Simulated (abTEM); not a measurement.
# Atom columns of LiO₂ along [001]: a STEM simulation

LiO₂, cubic, space group Fm3̄m (No. 225), a = 4.674 Å. Multislice simulation (abTEM) with 200 keV electrons focused to a probe of 18 mrad half-angle, through 28 Å of crystal along [001], with the atoms at rest. The potential is that of free atoms plus the change by bonding from a PBE density from GPAW (a 550 eV cutoff and 7 × 7 × 7 k-points). The annular bright-field detector collects from 9 to 18 mrad. Columns that are equal by symmetry are averaged. Symbols in the lower left quarter mark the atom columns.

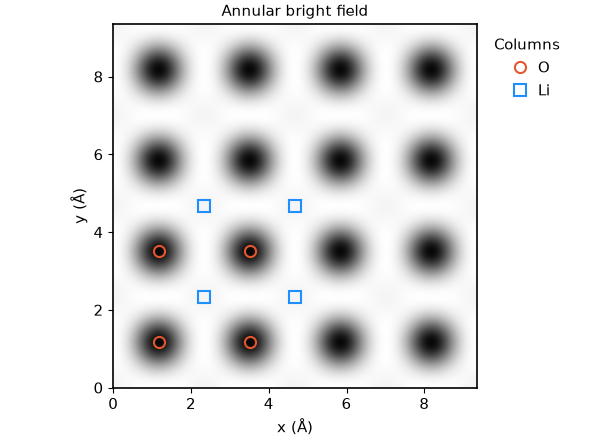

In the annular bright field atoms are dark: the O column lies about 13 % under the open gap. Li hardly shows in this way. In the length of one repeat the O column holds two atoms and the Li column one.

The run says nothing on whether this crystal structure is the stable one.

Cost of the run (abTEM, STEM image, LiO2): 7.1 s of wall time on 1 thread of Arm Neoverse V2, shared host.
